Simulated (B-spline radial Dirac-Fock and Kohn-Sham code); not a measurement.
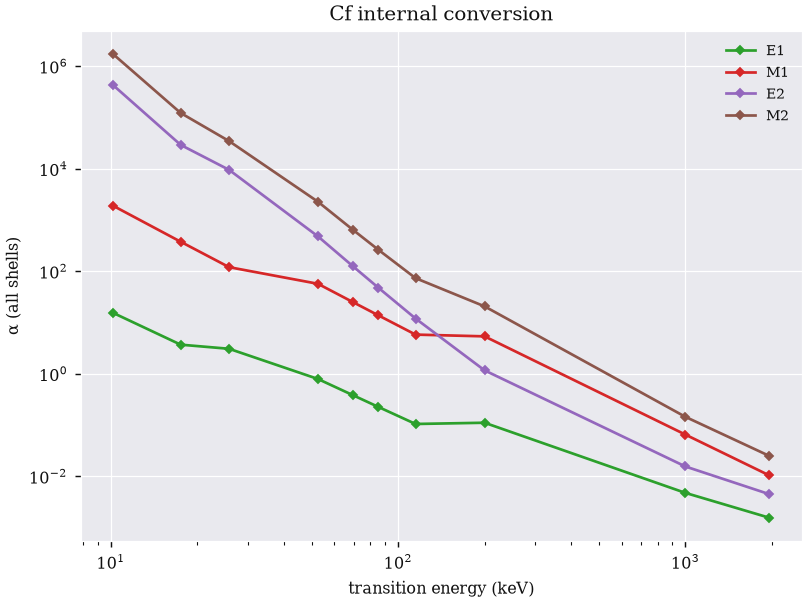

Total internal conversion coefficients against transition energy, at the marked points and joined by straight lines (also across edges). The total sums all shells and leaves out internal pair formation. The figure is for californium (Z = 98). Method: a Dirac–Hartree–Slater potential of the neutral atom, no hole, surface-current nucleus (computed with a B-spline radial atomic code).

Above what energy does an E1 transition emit more photons than conversion electrons?

Answer. Between 25.8 and 52.6 keV, where α drops through 1.
